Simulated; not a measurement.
**CmAs: geometry relaxation**

The run: geometry relaxation of CmAs (P6₃/mmc, 4 atoms in the cell). Method and program: DFT PBEsol, scalar-relativistic, plane waves, PAW, spin-polarised.

The structure was built on a prototype by a generator; it need not be a known phase. It belongs to a series of runs on one base structure; here: volume 27.724 Å³/atom. Figures and captions count atoms from 1; the log counts them from 0 in places.

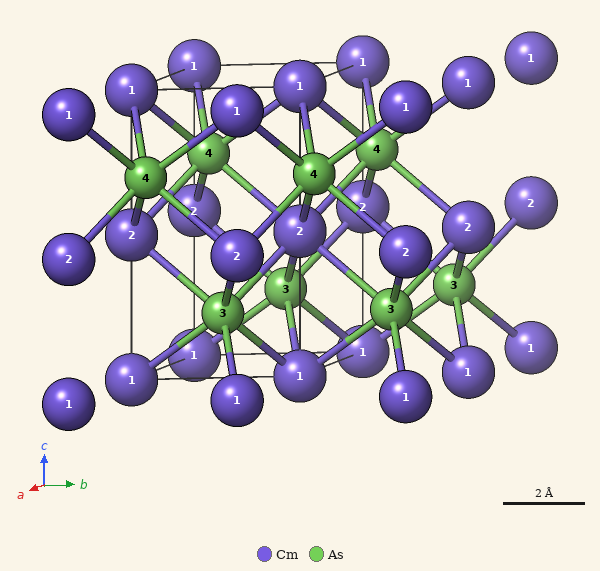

*The input geometry (ball-and-stick view of the cell of the calculation, repeated 2 × 2 × 1, seen slightly off an axis; atoms are numbered from 1 in the order of the input).*

Near neighbours in the crystal (not all of them lie inside the picture): Cm has 6 As at 3.03 Å; As has 6 Cm at 3.03 Å.

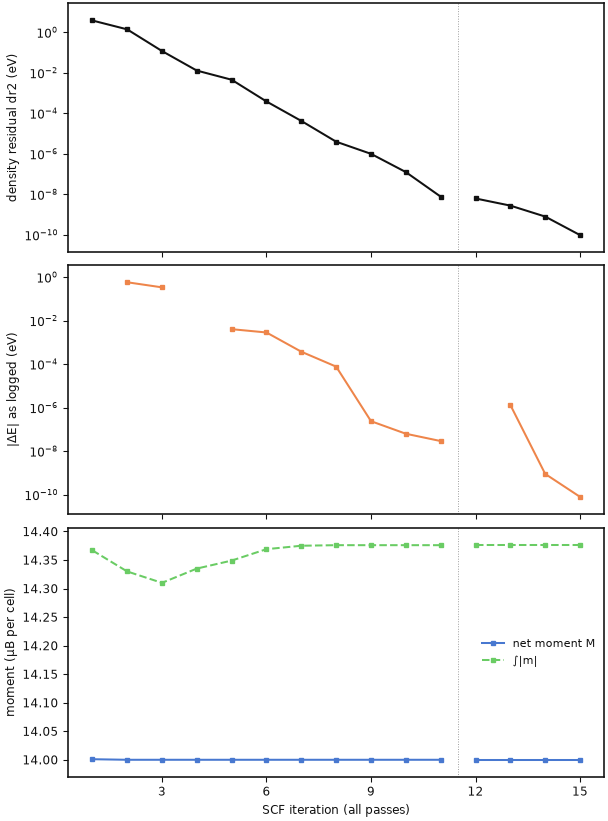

*Convergence of the self-consistent field: density residual dr2, size of the energy change and magnetic moment against the SCF iteration. The dotted lines part the SCF passes of the relaxation: geometry steps, rejected trials and re-solves on a re-selected basis.*

The passes take 11 and 4 iterations. The net moment stays at 14.0 μB per cell.

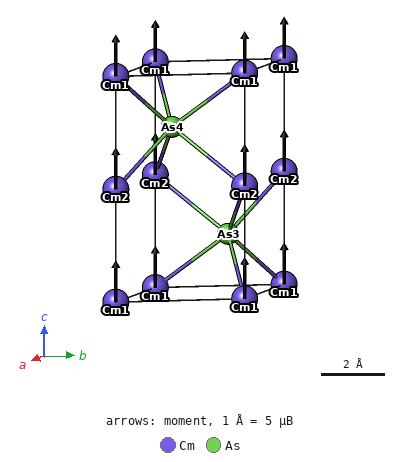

*Magnetic moments of the sites as black arrows (ball-and-stick view of the cell of the calculation, seen slightly off an axis; atoms are numbered from 1 in the order of the input); small moments hardly show. The run is collinear, so the axis drawn is arbitrary.*

Site moments: Cm1, Cm2 (6.74 μB); As3, As4 (−0.08 μB). They are counted near the atoms and needn't add up to the moment of the cell.

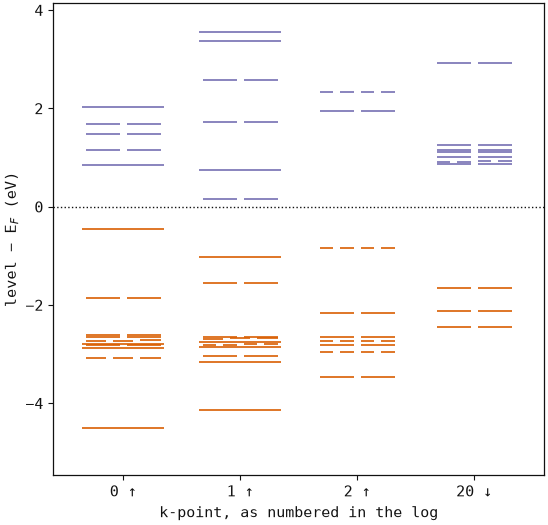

*Kohn–Sham levels near the Fermi level (dotted) at the few k-points that the log prints; levels within 0.02 eV of each other stand side by side.*

The system is metallic on the full mesh.

These pictures come from the run below.

**The input**
```yaml
crystal:
  lattice:
    - [4.2058257691, 0.0, 0.0]
    - [-2.1029128845, 3.6423519599, 0.0]
    - [0.0, 0.0, 7.2390531878]
  atoms:
    - { symbol: Cm, position: [0.0, 0.0, 0.0], spin: 7.45 }
    - { symbol: Cm, position: [0.0, 0.0, 0.5], spin: 7.45 }
    - { symbol: As, position: [0.3333333333, 0.6666666667, 0.25] }
    - { symbol: As, position: [0.6666666667, 0.3333333333, 0.75] }
basis:
  ecutwfc: 420
  ecutrho_ratio: 4
kpoints:
  mp_grid: { grid: [6, 6, 4] }
hamiltonian:
  xc: pbesol
scf:
  occupations: { method: gaussian, width: 0.05 }
output:
  forces: true
  stress: true
  eigenvalues: true
  populations: true
magnetization:
  spin_polarized: true
relax:
  f_tol: 0.04
  max_steps: 40
  cell: { stress_tol: 0.4, fix: [volume] }
```

Launch command:
```bash
dft run input.yaml --threads 4 --pin off --max-ram 4096MiB --backend cpu --events-out ev --progress --plain --runs-dir out
```

**Output**
```
Cm: projections on atomic orbitals take those of the free atom [Xe 4f14 5d10] 5f7 6s2 6p6 6d1 7s2, of charge +0.00 (hamiltonian.pseudopotentials.projection_atoms); the dataset's partial waves leave at most 1.5e-4 of an orbital's norm unspanned inside its sphere
Engine: dft, aarch64-unknown-linux-gnu
Pseudopotentials: kind: paw
Pseudopotential: Cm, paw, valence charge 18, recommended cutoff 420 eV (normal), Cm.paw
Pseudopotential: As, paw, valence charge 15, recommended cutoff 420 eV (normal), As.paw
Functional definition: PBEsol
  exchange = pbesol_x
  correlation = pbesol_c
Crystal: 4 atoms, lattice volume = 110.896 Å³
Basis set: ecut = 420 eV, 2095 PW (Γ), exchange–correlation on 60×60×100 points (8 copies of the dense FFT grid, shifted against one another)
Bands: 49, of which v1, the nominal top of the filled ones, is band 33 counted from 1 (32 counted from 0)
Symmetry: 24 space group operations
Space group: P63/mmc (ITA 194), of the structure as read, at distance tolerance 4.8e-5 Å
Magnetic group: BNS 194.263 (UNI 1493), of the structure as read, at distance tolerance 4.8e-5 Å
k-points: 21 of 144
Non-local potential: Cm, projectors of the file, l = 0: 3, l = 1: 2, l = 2: 2, l = 3: 3
Non-local potential: As, projectors of the file, l = 0: 2, l = 1: 2, l = 2: 3, l = 3: 1
PAW form: soft (Blöchl's): semilocal exchange-correlation on the pseudo side does not see the compensation charge
PAW frozen core: Cm, regenerated for the run's functional, and the local potential with it (the file was generated under x = pbe(κ = 0.804, μ = 0.2195149727645171), c = pbe(β = 0.06672455060314922))
PAW frozen core: As, regenerated for the run's functional, and the local potential with it (the file was generated under x = pbe(κ = 0.804, μ = 0.2195149727645171), c = pbe(β = 0.06672455060314922))
PAW one-centre angular grid: Cm, 590 points (default); XC on 64 Gauss nodes
PAW one-centre angular grid: As, 590 points (default); XC on 64 Gauss nodes
Initial density: superposition of atomic densities (chi_scale 0.1, normalization cell, long waves kept (reshape's long-wave potential 0.00 eV rms))
Starting moments: Σ|m| = 14.9 μB on 2 of 4 sites
Initial wavefunctions: pseudopotential atomic-orbital guess
Functional: x = pbesol(κ = 0.804, μ = 0.12345679012345678), c = pbesol(β = 0.046)
SCF iter   1: F=—  HF=-41619.075516 eV  |F-HF|=—  |Δ(HF+E_count)|=         —  Δρ=2.64e-2 (↑2.64e-2 ↓2.26e-2)  dr2=3.86e0  dr2_m=4.67e-2  M=14.001 μB ∫|m|=14.367 μB  β_m=0.30  ethr=3.10e-3  ⟨swp⟩=6.0  Hψ=6734  notcnv=0  defer=7
Mixer restart at iter 1: flushing history
preconditioner: auto → Resta (q_TF=auto, 2.502 Å⁻¹)  ε∞=7.1  [insulator: Δε(μ)=0.057 eV  Ē_g=8.565 eV  σ=0.050 eV  W_gap=0.58  n_scr=34 (ndim 8)  ℏωp=21.2 eV  f_vac=0.000  D(μ)=1.60/eV (n_scr^D=2)  ε∞_Penn≈7.1]
spin=Collinear: Resta preconditioning applied to the charge; magnetization (m = ρ↑ − ρ↓) channel mixes plain (no charge-response kernel on spin).
SCF iter   2: F=—  HF=-41618.488576 eV  |F-HF|=—  |Δ(HF+E_count)|=   5.87e-1  Δρ=1.60e-2 (↑1.60e-2 ↓1.55e-2)  dr2=1.41e0  dr2_m=1.81e-2  M=14.000 μB ∫|m|=14.330 μB  β_m=0.49  ethr=3.10e-3  ⟨swp⟩=2.5  Hψ=3400  notcnv=0  defer=176
SCF iter   3: F=—  HF=-41618.146353 eV  |F-HF|=—  |Δ(HF+E_count)|=   3.42e-1  Δρ=5.75e-3 (↑5.41e-3 ↓5.75e-3)  dr2=1.20e-1  dr2_m=1.48e-3  M=14.000 μB ∫|m|=14.310 μB  β_m=0.64  ethr=2.13e-3  ⟨swp⟩=2.4  Hψ=3284  notcnv=0  defer=174
SCF iter   4: F=—  HF=-41618.122102 eV  |F-HF|=—  |Δ(HF+E_count)|=         —  Δρ=1.86e-3 (↑1.22e-3 ↓1.86e-3)  dr2=1.30e-2  dr2_m=3.50e-4  M=14.000 μB ∫|m|=14.335 μB  β_m=0.64  ethr=1.82e-4  ⟨swp⟩=2.6  Hψ=3669  notcnv=0  defer=162
Mixer restart at iter 4: flushing history
SCF iter   5: F=—  HF=-41618.126195 eV  |F-HF|=—  |Δ(HF+E_count)|=   4.09e-3  Δρ=1.23e-3 (↑7.07e-4 ↓1.23e-3)  dr2=4.59e-3  dr2_m=2.09e-4  M=14.000 μB ∫|m|=14.349 μB  β_m=0.82  ethr=1.97e-5  ⟨swp⟩=2.7  Hψ=3214  notcnv=0  defer=162
SCF iter   6: F=—  HF=-41618.129077 eV  |F-HF|=—  |Δ(HF+E_count)|=   2.88e-3  Δρ=3.66e-4 (↑2.38e-4 ↓3.66e-4)  dr2=3.88e-4  dr2_m=4.05e-5  M=14.000 μB ∫|m|=14.369 μB  β_m=0.71  ethr=6.95e-6  ⟨swp⟩=2.0  Hψ=3354  notcnv=0  defer=162
SCF iter   7: F=—  HF=-41618.128701 eV  |F-HF|=—  |Δ(HF+E_count)|=   3.76e-4  Δρ=1.71e-4 (↑1.71e-4 ↓1.10e-4)  dr2=4.25e-5  dr2_m=8.43e-6  M=14.000 μB ∫|m|=14.375 μB  β_m=0.85  ethr=5.88e-7  ⟨swp⟩=2.0  Hψ=3359  notcnv=0  defer=162
SCF iter   8: F=—  HF=-41618.128778 eV  |F-HF|=—  |Δ(HF+E_count)|=   7.76e-5  Δρ=3.08e-5 (↑3.08e-5 ↓2.46e-5)  dr2=4.01e-6  dr2_m=2.19e-7  M=14.000 μB ∫|m|=14.376 μB  β_m=0.93  ethr=6.44e-8  ⟨swp⟩=2.1  Hψ=2735  notcnv=0  defer=162
SCF iter   9: F=—  HF=-41618.128778 eV  |F-HF|=—  |Δ(HF+E_count)|=   2.41e-7  Δρ=1.84e-5 (↑1.84e-5 ↓9.37e-6)  dr2=1.01e-6  dr2_m=5.06e-8  M=14.000 μB ∫|m|=14.376 μB  β_m=0.86  ethr=6.08e-9  ⟨swp⟩=2.0  Hψ=2935  notcnv=0  defer=162
SCF iter  10: F=—  HF=-41618.128778 eV  |F-HF|=—  |Δ(HF+E_count)|=   6.38e-8  Δρ=5.35e-6 (↑5.35e-6 ↓3.93e-6)  dr2=1.27e-7  dr2_m=2.15e-9  M=14.000 μB ∫|m|=14.376 μB  β_m=0.91  ethr=1.52e-9  ⟨swp⟩=2.0  Hψ=3139  notcnv=0  defer=162
SCF iter  11: F=-41618.128778 eV  HF=-41618.128778 eV  |F-HF|=6.62e-10  |Δ(HF+E_count)|=   2.94e-8  Δρ=1.32e-6 (↑1.30e-6 ↓1.32e-6)  dr2=7.78e-9  dr2_m=4.06e-10  M=14.000 μB ∫|m|=14.376 μB  ethr=1.52e-10  ⟨swp⟩=7.9  Hψ=8053  notcnv=0
SCF 1 converged in 11 iterations: F = -41618.128778 eV  dr2 = 7.78e-9
  greatest PAW one-centre occupation: 0.999 electrons in one spin orbital (limit 2), on the As atom at site 3 (counted from 0), in its partial waves of l = 2
relax step   1: F+E_penalty+E_count = -41618.12877837 eV  Δ(F+E_penalty+E_count) = +0.000e0 eV  max|allowed force component| = 5.493e-18 eV/Å  Δτ_max = 0.0000 Å  P = -4.916 GPa  Ω = 110.896 Å³  fix = [volume]  reactions: volume -4.916 GPa  (11 SCF iters, dr2 threshold 1.00e-7 eV, accepted)
Initial density: handed on by an earlier stage of this run
Starting moments: Σ|m| = 14.9 μB on 2 of 4 sites; this step starts from the density that it was given
Initial wavefunctions: pseudopotential atomic-orbital guess (no wavefunctions were taken with the density)
iter 1 solved again at ethr=1.38e-8 eV; its pass at ethr=3.10e-3 eV (dr2=9.09e-6 eV) is discarded
SCF iter   1: F=—  HF=-41618.128780 eV  |F-HF|=—  |Δ(HF+E_count)|=         —  Δρ=1.27e-6 (↑1.27e-6 ↓1.06e-6)  dr2=6.33e-9  dr2_m=3.28e-10  M=14.000 μB ∫|m|=14.376 μB  β_m=0.65  ethr=1.38e-8  ⟨swp⟩=4.0  Hψ=13358  notcnv=0
preconditioner: auto → Kerker (q_TF=auto, 2.502 Å⁻¹)  [metal: Δε(μ)=0.014 eV  Ē_g=10.877 eV  σ=0.050 eV  W_gap=0.15  n_scr=34 (ndim 8)  ℏωp=22.9 eV  f_vac=0.000  D(μ)=1.00/eV (n_scr^D=2)]
spin=Collinear: Kerker preconditioning applied to the charge; magnetization (m = ρ↑ − ρ↓) channel mixes plain (no charge-response kernel on spin).
SCF iter   2: F=—  HF=-41618.128778 eV  |F-HF|=—  |Δ(HF+E_count)|=   1.34e-6  Δρ=6.98e-7 (↑6.98e-7 ↓6.81e-7)  dr2=2.81e-9  dr2_m=1.10e-10  M=14.000 μB ∫|m|=14.376 μB  β_m=0.65  ethr=9.60e-12  ⟨swp⟩=2.7  Hψ=3392  notcnv=0
SCF iter   3: F=—  HF=-41618.128778 eV  |F-HF|=—  |Δ(HF+E_count)|=  9.09e-10  Δρ=3.25e-7 (↑2.81e-7 ↓3.25e-7)  dr2=8.09e-10  dr2_m=8.61e-12  M=14.000 μB ∫|m|=14.376 μB  β_m=0.72  ethr=4.26e-12  ⟨swp⟩=2.5  Hψ=3053  notcnv=0
SCF iter   4: F=-41618.128778 eV  HF=-41618.128778 eV  |F-HF|=2.91e-11  |Δ(HF+E_count)|=  8.00e-11  Δρ=1.62e-7 (↑1.62e-7 ↓1.17e-7)  dr2=9.86e-11  dr2_m=4.47e-12  M=14.000 μB ∫|m|=14.376 μB  ethr=1.23e-12  ⟨swp⟩=1.9  Hψ=5638  notcnv=0
SCF 2 converged in 4 iterations: F = -41618.128778 eV  dr2 = 9.86e-11
relax step   2: F+E_penalty+E_count = -41618.12877837 eV  Δ(F+E_penalty+E_count) = -2.226e-9 eV  max|allowed force component| = 5.204e-18 eV/Å  Δτ_max = 0.0000 Å  P = -4.916 GPa  Ω = 110.896 Å³  fix = [volume]  reactions: volume -4.916 GPa  stress off target by 3.74e-1 GPa on what of the cell is left free  SCF on the basis re-selected at this cell (its energy is not comparable with the rows above)  (4 SCF iters)
basis re-selected at this cell: Δ(F+E_penalty+E_count) = -2.226e-9 eV, ΔP = -0.000 GPa vs the last step (what re-selecting the basis moved, of the pressure what is left beyond the Pulay correction that the steps carried, after the strain that the cell walked since its last selection, with what the two solves' SCF thresholds leave and, on support functions, any second-order correction that the steps lacked; it is no measure of the basis error at this ecutwfc). This SCF's stress stands 3.74e-1 GPa from its target on what of the cell is left free (relax.cell.stress_tol is 4.00e-1 GPa) and its largest allowed force component is 5.20e-18 eV/Å (relax.f_tol is 4.00e-2 eV/Å): within both
SCF converged after 4 iterations
Magnetization: 14.0000 μB (40.0000 up, 26.0000 down)
Absolute magnetization: 14.3701 μB (∫|ρ↑−ρ↓|, with the PAW one-centre terms)
Spin contamination: 0.1027 ħ² per cell (⟨S²⟩ above its minimum at these occupations)
Per-site moments (μB) at R_I (Å): [(6.743322103989336, 1.2492395243043362), (6.743322103989339, 1.2492395243043362), (-0.0844046944560799, 1.2492395243043362), (-0.08440469445607915, 1.2492395243043362)]
Free energy (F): -41618.128778 eV
Harris-Foulkes:  -41618.128778 eV  (|F-HF|=2.91e-11)
Internal energy: -41618.127525 eV  (E = F + TS)
E sigma→0 (E₀):  -41618.128152 eV
Entropy (-TS):   -0.001253 eV (-0.313 meV/atom)
Fermi energy:    11.656690 eV
--- Per-component energies (eV) ---
  E_band       = -461.788618
  E_kinetic    = 917.863417
  E_local      = -7252.757871  (includes V_loc(G=0)·N_el)
  E_nonlocal   = 234.814314
  E_hartree    = 3340.371548
  E_xc         = -505.900743
  E_vxc        = -540.637890  (∫ρ·V_xc dr)
  E_paw        = -31001.861440  (= ΣΔE_a)
  E_vpaw       = -501.814031  (= ΣTr[D̂ρ^β])
  E_aug_tail   = 0.000017  (compensation charges beyond the density's cutoff)
  E_ewald      = -7353.092902
  E_core_change = 2.436135  (= ΣΔE_core)
  E_smearing   = -0.001253  (= −TS)
  E_closure    = -0.000000  (closes the sum)
  Σ components = -41618.128778   (vs F -41618.128778, Δ=0.00e0)
--- Forces (eV/Å), atoms counted from 1 ---
  atom   1  Cm     0.00000000     0.00000000    -0.00000000
  atom   2  Cm     0.00000000     0.00000000     0.00000000
  atom   3  As    -0.00000000    -0.00000000     0.00000000
  atom   4  As     0.00000000     0.00000000     0.00000000
  max |Σ_I F_I| component: 2.31e-18 eV/Å
--- Stress (GPa, compression-positive) ---
       -5.103216       0.000000       0.000000
       -0.000000      -5.103216       0.000000
        0.000000       0.000000      -4.541536
  P = ⅓ Tr σ = -4.9160 GPa (-49.160 kbar)
--- Band table (eV; the first three rows and the last of 42) ---
  k-point 0 ↑: bands = ["-40.0154", "-40.0007", "-22.7363", "-22.7363", "-22.7363", "-22.7363", "-22.7325", "-22.7325", "-22.7322", "-22.7322", "-22.7281", "-22.7279", "-10.2954", "-9.8826", "-9.8826", "-9.8212", "-9.8212", "-9.7101", "0.9121", "2.3323", "7.1486", "8.5731", "8.5806", "8.5806", "8.7756", "8.8349", "8.8349", "8.8678", "8.9301", "8.9301", "8.9430", "9.0057", "9.0103", "9.0389", "9.0389", "9.7897", "9.7897", "11.1948", "12.5103", "12.8100", "12.8100", "13.1332", "13.1332", "13.3433", "13.3433", "13.6938", "15.8989", "16.1602", "16.1602"]
  k-point 1 ↑: bands = ["-40.0133", "-40.0029", "-22.7363", "-22.7363", "-22.7363", "-22.7363", "-22.7324", "-22.7324", "-22.7322", "-22.7322", "-22.7281", "-22.7279", "-10.2150", "-9.8736", "-9.8736", "-9.8302", "-9.8302", "-9.8017", "1.0918", "2.0799", "7.5217", "8.4965", "8.6091", "8.6091", "8.7946", "8.8394", "8.8394", "8.8569", "8.8569", "8.9016", "8.9674", "8.9872", "8.9872", "9.0063", "9.0096", "10.0986", "10.0986", "10.6396", "11.8208", "11.8208", "12.4091", "13.3716", "13.3716", "14.2393", "14.2393", "15.0198", "15.2057", "15.8451", "15.8451"]
  k-point 2 ↑: bands = ["-40.0081", "-40.0081", "-22.7363", "-22.7363", "-22.7363", "-22.7363", "-22.7323", "-22.7323", "-22.7323", "-22.7323", "-22.7280", "-22.7280", "-10.0139", "-10.0139", "-9.8520", "-9.8520", "-9.8520", "-9.8520", "1.5529", "1.5529", "8.1852", "8.1852", "8.6975", "8.6975", "8.6975", "8.6975", "8.8388", "8.8388", "8.9151", "8.9151", "8.9151", "8.9151", "9.0080", "9.0080", "9.4946", "9.4946", "10.8220", "10.8220", "10.8220", "10.8220", "13.6011", "13.6011", "13.9911", "13.9911", "13.9911", "13.9911", "16.7324", "16.7324", "16.7324"]
  k-point 20 ↓: bands = ["-36.3271", "-36.3271", "-22.7525", "-22.7525", "-22.7521", "-22.7521", "-22.7475", "-22.7475", "-22.7475", "-22.7475", "-22.7426", "-22.7426", "-7.3827", "-7.3827", "-7.3569", "-7.3569", "-7.2711", "-7.2711", "2.1875", "2.1875", "9.2028", "9.2028", "9.5374", "9.5374", "10.0104", "10.0104", "12.5289", "12.5289", "12.5698", "12.5698", "12.5795", "12.5795", "12.6630", "12.6630", "12.7739", "12.7739", "12.8074", "12.8074", "12.9045", "12.9045", "14.5860", "14.5860", "16.0498", "16.0498", "16.9837", "16.9837", "17.4968", "17.4968", "18.4943"]
--- Relaxed structure (1 steps of the walk, 1 accepted, 1 SCFs on fresh bases) ---
  F+E_penalty+E_count = -41618.12877837 eV   max|allowed force component| = 5.204e-18 eV/Å   (the final SCF, on the basis selected at the relaxed cell)
  cell:  # Å, volume = 110.8958 Å³
    - [4.205825769081626, -2.886739859739638e-11, 0.0]
    - [-2.102912884515813, 3.642351959930346, 0.0]
    - [0.0, 0.0, 7.2390531878]
  atoms:
    - { symbol: Cm, position: [0.0, 0.0, 0.0] }
    - { symbol: Cm, position: [0.0, 0.0, 0.5] }
    - { symbol: As, position: [0.3333333333333333, 0.6666666666666666, 0.25] }
    - { symbol: As, position: [0.6666666666666667, 0.3333333333333333, 0.7500000000000001] }
--- Löwdin populations: 4 sites ---
  site symbol       q [e]    m [muB]
     0     Cm     17.6560     7.1262
     1     Cm     17.6560     7.1262
     2     As     15.3050    -0.1369
     3     As     15.3050    -0.1369
  spilling = 0.001183 (of n_electrons = 66.000000)
```

**File populations.tsv**
```
# site	symbol	l	j	q_up	q_dn
# orbitals = lowdin
# n_electrons = 66.000000
# spilling = 0.001183
# projection_atom_Cm: [Xe 4f14 5d10] 5f7 6s2 6p6 6d1 7s2
0	Cm	0_6S	-	0.982803	0.984854
0	Cm	0_7S	-	0.271561	0.241597
0	Cm	1_6P	-	2.988678	2.980736
0	Cm	2_6D	-	1.187014	0.843916
0	Cm	3_5F	-	6.961043	0.213766
1	Cm	0_6S	-	0.982803	0.984854
1	Cm	0_7S	-	0.271561	0.241597
1	Cm	1_6P	-	2.988678	2.980736
1	Cm	2_6D	-	1.187014	0.843916
1	Cm	3_5F	-	6.961043	0.213766
2	As	0_4S	-	0.773275	0.779974
2	As	1_4P	-	1.812021	1.942458
2	As	2_3D	-	4.998750	4.998511
3	As	0_4S	-	0.773275	0.779974
3	As	1_4P	-	1.812021	1.942458
3	As	2_3D	-	4.998750	4.998511
```

**Trajectory as extended XYZ (Å, eV, eV/Å), 2 frames, from step=1 to step=2**
```
4
Lattice="4.2058 0.0000 0.0000 -2.1029 3.6424 0.0000 0.0000 0.0000 7.2391" Properties=species:S:1:pos:R:3:forces:R:3 step=1 energy=-41618.12878 pressure_GPa=-4.92
Cm    0.0000    0.0000    0.0000    0.0000   0.0000   0.0000
Cm    0.0000    0.0000    3.6195    0.0000   0.0000   0.0000
As    0.0000    2.4282    1.8098    0.0000   0.0000   0.0000
As    2.1029    1.2141    5.4293    0.0000   0.0000   0.0000
4
Lattice="4.2058 0.0000 0.0000 -2.1029 3.6424 0.0000 0.0000 0.0000 7.2391" Properties=species:S:1:pos:R:3:forces:R:3 step=2 energy=-41618.12878 pressure_GPa=-4.92
Cm    0.0000    0.0000    0.0000    0.0000   0.0000   0.0000
Cm    0.0000    0.0000    3.6195    0.0000   0.0000   0.0000
As    0.0000    2.4282    1.8098    0.0000   0.0000   0.0000
As    2.1029    1.2141    5.4293    0.0000   0.0000   0.0000
```

**Results in brief**

- outcome: converged
- space group (tolerance 0.01 Å): P6₃/mmc (194)
- electrons treated: 66
- free energy: −41618.1288 eV
- Fermi energy: 11.657 eV
- gap on the k-point mesh: none (metallic)
- net moment of the cell: 14.00 μB
- integrated absolute moment: 14.37 μB
- pressure: −4.92 GPa
- final volume: 110.90 Å³
- largest force (length of the vector) at the end: under 0.001 eV/Å
- final cell: a = 4.206 Å, b = 4.206 Å, c = 7.239 Å, α = 90.00°, β = 90.00°, γ = 120.00°
- hardware: 4 threads of Arm Neoverse N1, 54 GiB of memory available, shared host
- wall time: 16 s (CPU time 59 s)
- peak memory: 0.64 GiB

**Remarks**

The electronic state found may not be the lowest one. Spin–orbit coupling is left out, which matters for Cm.
